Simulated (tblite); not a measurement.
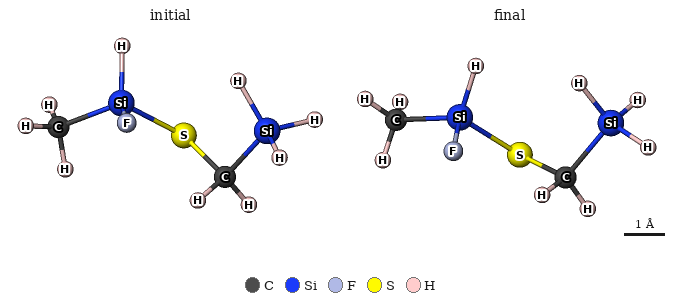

The structure of C2H9FSSi2 before (left) and after (right) a relaxation, at one scale.

Style: ball-and-stick. Shown at a tilt.

Computed with GFN2-xTB geometry optimisation, gas phase (tblite). 

Question: Summarise the run.

Answer: The atom that moves furthest after the best rigid fit is an H atom (0.88 Å). Largest moves by element: H 0.88 Å, F 0.83 Å, S 0.50 Å, Si 0.37 Å, C 0.29 Å. Near-neighbour distances that change, for instance: F–Si 1.695 → 1.618 Å, C–Si 1.870 → 1.903 Å, C–H 1.119 → 1.087 Å, H–Si 1.488 → 1.463 Å. Among the angles between lasting bonds that change: F–Si–H 110.6° → 102.6°, C–Si–H 108.4° → 116.3°, S–C–H 112.2° → 104.3°. Groups turn about S–Si by about 40°, C–Si by about 30°, C–Si by about 25°. After 144 geometry steps the energy has fallen by 41.5 kJ/mol. Cost: 1.1 s on 1 thread of Arm Neoverse V1 (shared host).
